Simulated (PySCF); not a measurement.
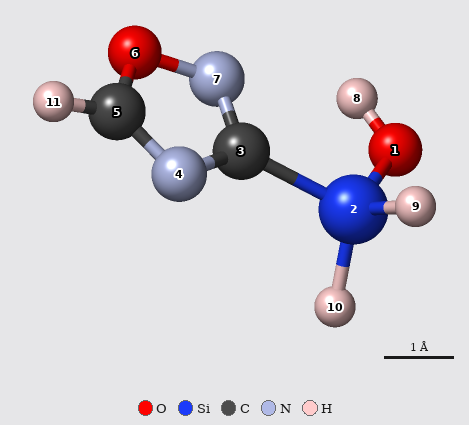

The structure as given in the input (ball-and-stick view, seen at a tilt; atoms are numbered from 1 in the order of the input).

Core-level calculation of C₂H₄N₂O₂Si

- system: C₂H₄N₂O₂Si, SMILES O[SiH2]c1ncon1
- method: delta-SCF UKS SCAN, pcX-1 on the ionised atom, pcseg-1 elsewhere, spin-free X2C (PySCF 2.14.0)

Figures and captions count atoms from 1; the log counts them from 0 in places.

Log
```
ground state, core basis on atom 0 (O), 132 functions
  cycle   1  E = -628.43736293  |g| = 8.72e-01
  cycle   2  E = -628.03186248  |g| = 1.67e+00
  cycle   3  E = -628.56607781  |g| = 1.35e-01
  cycle   4  E = -628.56857202  |g| = 8.47e-02
  cycle   5  E = -628.56998884  |g| = 3.03e-02
  cycle   6  E = -628.57011939  |g| = 1.91e-02
  cycle   7  E = -628.57019572  |g| = 4.17e-03
  cycle   8  E = -628.57020061  |g| = 1.49e-03
  cycle   9  E = -628.57020132  |g| = 4.73e-04
  E(ground) = -628.61538261 Eh
hole in O 1s of atom 0
  cycle   1  E = -607.96795285  |g| = 2.21e+00
[... 129 cycles left out ...]
  cycle   4  E = -613.41264444  |g| = 7.26e-01
  cycle   5  E = -613.57630758  |g| = 3.17e-01
  cycle   6  E = -613.60496249  |g| = 1.76e-01
  cycle   7  E = -613.61873485  |g| = 1.92e-02
  cycle   8  E = -613.61892930  |g| = 7.92e-03
  cycle   9  E = -613.61895686  |g| = 4.87e-03
  cycle  10  E = -613.61897509  |g| = 1.91e-03
  cycle  11  E = -613.61897894  |g| = 1.31e-03
  cycle  12  E = -613.61897979  |g| = 5.15e-04
  cycle  13  E = -613.61898071  |g| = 3.05e-04
  E(ion) = -613.66548032 Eh   <S^2> = 0.7798   hole on atom = 1.000   binding energy = 406.803 eV
```

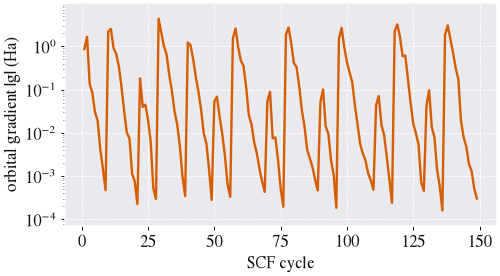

Convergence of the self-consistent field: orbital gradient |g| against the SCF cycle. All cycles printed in the log are drawn one after another.

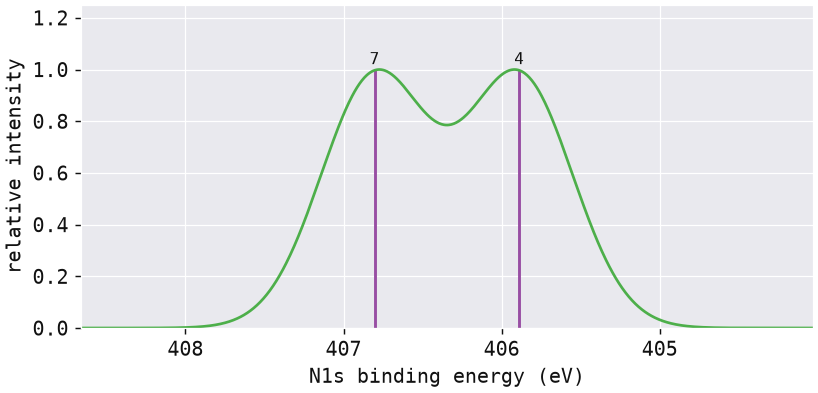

N1s binding energies by ΔSCF of the atoms computed, labelled by atom number, with a Gaussian envelope of 0.8 eV full width. They run from 405.89 eV (atom 4) to 406.80 eV (atom 7).

The run was set up as follows.

Input
```
{"job": {"kind": "xps", "basis": "pcX-1"}, "charge": 0, "multiplicity": 1}
O     -1.893755    -0.718537     1.275678
Si    -1.281985     0.245776     0.073053
C      0.579481    -0.084674     0.074885
N      1.550870     0.456141    -0.737782
C      2.620256    -0.114916    -0.293034
O      2.402841    -0.953968     0.713080
N      1.054593    -0.931104     0.952076
H     -1.219190    -1.232142     1.737899
H     -1.515543     1.690407     0.344485
H     -1.839267    -0.112114    -1.259351
H      3.649915     0.002556    -0.630742
```

The first line tells a small driver script what to run in PySCF; the rest is the geometry in Å.

Launch command:
```bash
OMP_NUM_THREADS=1 python <driver script> task.json out
```

Results in brief

| quantity | value |
| --- | --- |
| outcome | converged |
| hardware | 1 CPU thread, shared host |
| wall time | 45 s |
| peak memory | 0.47 GiB |

Hardware used: one thread of Arm Neoverse V1. The machine was shared with other jobs.
